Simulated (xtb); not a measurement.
**C3H7NO− (SMILES CC[C](N)[O-]): GFN2-xTB**

Aim: the vertical ionisation energy of C3H7NO− at GFN2-xTB, from 2 runs. 

The calculation is run with xtb 6.7.1.

4 further runs of the same task are left out: 4 set aside as unsound or not needed.

### 1 The molecule

C3H7NO−: 12 atoms, total charge -1, spin state doublet. As SMILES, `CC[C](N)[O-]`. The coordinates come from a GFN2-xTB relaxation. This is one conformer, not always the lowest.

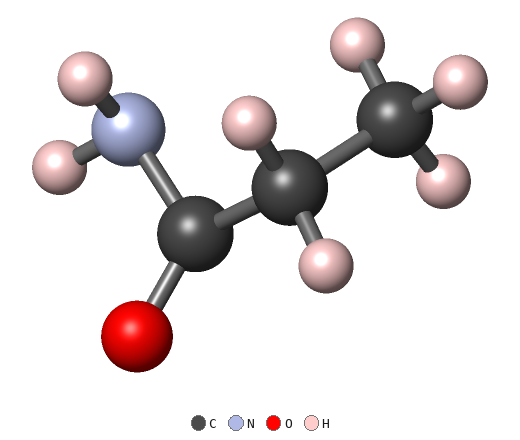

Viewed from a chosen angle; carbon dark grey, nitrogen light blue, oxygen red, hydrogen pink.

### 2 Energy and gradient at GFN2-xTB

Contents of struc.xyz:

```xyz
12

C     -1.236040     0.593230     0.700050
C      0.066260     0.808900    -0.077120
C      0.424570    -0.395610    -0.928450
N      0.806270    -1.535660    -0.062380
O      1.024690    -0.246350    -2.078930
H     -1.464750     1.442280     1.353160
H     -1.145200    -0.304100     1.307980
H     -2.066390     0.452630     0.009850
H     -0.034280     1.678650    -0.733620
H      0.860730     1.046330     0.668990
H      1.614290    -1.280970     0.533470
H      1.149860    -2.259340    -0.692990
```

Launch:

```bash
xtb -c -1 -u 1 --gfn 2 --grad -- struc.xyz | tee xtb.out
```

Log:

```text
* xtb version 6.7.1
[...]
          :  # basis functions                  27          :
[...]
          :  # electrons                        31          :
[...]
          :  Hamiltonian                  GFN2-xTB          :
[...]
          :  net charge                         -1          :
          :  unpaired electrons                  1          :
[...]
   *** convergence criteria satisfied after 11 iterations ***
[...]
         ::                     SUMMARY                     ::
         :::::::::::::::::::::::::::::::::::::::::::::::::::::
         :: total energy             -17.079435697517 Eh    ::
         :: gradient norm              0.000715989768 Eh/a0 ::
         :: HOMO-LUMO gap              7.029216785516 eV    ::
         ::.................................................::
         :: SCC energy               -17.246401756205 Eh    ::
         :: -> isotropic ES            0.195058706428 Eh    ::
         :: -> anisotropic ES          0.006765791387 Eh    ::
         :: -> anisotropic XC          0.005790976085 Eh    ::
         :: -> dispersion             -0.006792929370 Eh    ::
         :: repulsion energy           0.166966058687 Eh    ::
         :: add. restraining           0.000000000000 Eh    ::
         :: total charge              -1.000000000000 e     ::
         :::::::::::::::::::::::::::::::::::::::::::::::::::::
[...]
        16        1.0000            0.0048218               0.1312 (HOMO)
        17                          0.2631408               7.1604 (LUMO)
[...]
     #   Z          covCN         q      C6AA      α(0)
     1   6 C        3.750    -0.086    22.209     6.721
     2   6 C        3.797    -0.046    21.407     6.588
     3   6 C        2.738     0.092    25.935     8.338
     4   7 N        2.626    -0.398    30.329     8.179
     5   8 O        0.855    -0.687    28.363     7.140
     6   1 H        0.924    -0.019     3.413     2.889
     7   1 H        0.925     0.021     2.721     2.580
     8   1 H        0.925     0.007     2.938     2.681
     9   1 H        0.924    -0.010     3.231     2.811
    10   1 H        0.921    -0.042     3.902     3.089
    11   1 H        0.858     0.068     2.120     2.281
    12   1 H        0.860     0.101     1.790     2.096
[...]
     #   Z sym  total        # sym  WBO       # sym  WBO       # sym  WBO
 ---------------------------------------------------------------------------
     1   6 C    3.994 --     2 C    1.004     8 H    0.991     7 H    0.989
                             6 H    0.987
     2   6 C    3.970 --     1 C    1.004     9 H    0.981     3 C    0.973
                            10 H    0.956
     3   6 C    3.459 --     5 O    1.481     2 C    0.973     4 N    0.947
     4   7 N    2.977 --    12 H    0.977    11 H    0.960     3 C    0.947
     5   8 O    1.630 --     3 C    1.481
     6   1 H    1.000 --     1 C    0.987
     7   1 H    1.000 --     1 C    0.989
     8   1 H    1.000 --     1 C    0.991
     9   1 H    1.000 --     2 C    0.981
    10   1 H    0.998 --     2 C    0.956
    11   1 H    0.995 --     4 N    0.960
[...]
molecular dipole:
                 x           y           z       tot (Debye)
 q only:       -1.328       0.473       2.378
   full:       -1.008       0.621       2.623       7.314
molecular quadrupole (traceless):
[...]
          | TOTAL ENERGY              -17.079435697517 Eh   |
          | GRADIENT NORM               0.000715989768 Eh/α |
          | HOMO-LUMO GAP               7.029216785516 eV   |
           -------------------------------------------------
[...]
```

Standard error:

```text
normal termination of xtb
```

Run time: 0.034 s. Hardware: 1 thread of Intel Xeon Platinum 8375C at 2.90GHz (Ice Lake), shared host.

### 3 Singlet neutral C3H7NO

Contents of in.coord:

```
$coord angs
    -1.2360400     0.5932300     0.7000500  C
     0.0662600     0.8089000    -0.0771200  C
     0.4245700    -0.3956100    -0.9284500  C
     0.8062700    -1.5356600    -0.0623800  N
     1.0246900    -0.2463500    -2.0789300  O
    -1.4647500     1.4422800     1.3531600  H
    -1.1452000    -0.3041000     1.3079800  H
    -2.0663900     0.4526300     0.0098500  H
    -0.0342800     1.6786500    -0.7336200  H
     0.8607300     1.0463300     0.6689900  H
     1.6142900    -1.2809700     0.5334700  H
     1.1498600    -2.2593400    -0.6929900  H
$end
```

Launch:

```bash
xtb --chrg 0 --grad --gfn 2 -- in.coord > out.txt
```

Log, shortened:

```text
* xtb version 6.7.1
[...]
          :  # basis functions                  27          :
[...]
          :  # electrons                        30          :
[...]
          :  Hamiltonian                  GFN2-xTB          :
[...]
          :  net charge                          0          :
          :  unpaired electrons                  0          :
[...]
   *** convergence criteria satisfied after 11 iterations ***
[...]
         ::                     SUMMARY                     ::
         :::::::::::::::::::::::::::::::::::::::::::::::::::::
         :: total energy             -16.933921789915 Eh    ::
         :: gradient norm              0.175023221569 Eh/a0 ::
         :: HOMO-LUMO gap              3.061285947418 eV    ::
         ::.................................................::
         :: SCC energy               -17.100887848603 Eh    ::
         :: -> isotropic ES            0.040561341977 Eh    ::
         :: -> anisotropic ES          0.002643254091 Eh    ::
         :: -> anisotropic XC          0.008789464498 Eh    ::
         :: -> dispersion             -0.005605968505 Eh    ::
         :: repulsion energy           0.166966058687 Eh    ::
         :: add. restraining           0.000000000000 Eh    ::
         :: total charge              -0.000000000000 e     ::
         :::::::::::::::::::::::::::::::::::::::::::::::::::::
[...]
        15        2.0000           -0.4063150             -11.0564 (HOMO)
        16                         -0.2938148              -7.9951 (LUMO)
[...]
molecular dipole:
                 x           y           z       tot (Debye)
 q only:       -0.201      -0.007       1.209
   full:       -0.007      -0.007       1.169       2.971
molecular quadrupole (traceless):
[...]
          | TOTAL ENERGY              -16.933921789915 Eh   |
          | GRADIENT NORM               0.175023221569 Eh/α |
          | HOMO-LUMO GAP               3.061285947418 eV   |
           -------------------------------------------------
[...]
```

Standard error:

```text
normal termination of xtb
```

Wall time 0.034 s (1 thread of Intel Xeon Platinum 8375C at 2.90GHz (Ice Lake), shared host).

### 4 Outcome

Level: GFN2-xTB.

| quantity | value |
| --- | --- |
| doublet C3H7NO−: total energy | -17.07944 Eh |
| doublet C3H7NO−: HOMO energy (partly filled) | 0.13 eV |
| doublet C3H7NO−: LUMO energy | 7.16 eV |
| doublet C3H7NO−: dispersion energy | -17.83 kJ/mol |
| doublet C3H7NO−: largest force on an atom | 0.020 eV/Å |
| doublet C3H7NO−: mean polarisability (D4 model) | 55.4 bohr³ |
| singlet neutral C3H7NO: total energy | -16.93392 Eh |
| singlet neutral C3H7NO: dipole moment | 2.97 D |
| singlet neutral C3H7NO: HOMO energy | -11.06 eV |
| singlet neutral C3H7NO: LUMO energy | -8.00 eV |
| singlet neutral C3H7NO: HOMO–LUMO gap | 3.06 eV |
| singlet neutral C3H7NO: dispersion energy | -14.72 kJ/mol |
| singlet neutral C3H7NO: largest force on an atom | 6.256 eV/Å |
| singlet neutral C3H7NO: mean polarisability (D4 model) | 50.6 bohr³ |
| vertical detachment energy (to the singlet neutral) | 3.960 eV |

Removing an electron at fixed nuclei costs 3.96 eV (91 kcal/mol). Only the singlet of the ionised species was computed; a triplet could lie lower. No empirical shift is applied, and without it xTB methods put this difference several eV too high. The HOMO (doublet C3H7NO−) lies at positive energy, 0.13 eV: the electron is unbound at this level or held by a compact basis; values depend on the basis. Mulliken charges (singlet neutral C3H7NO) run from -0.40 on O5 to +0.27 on C3.
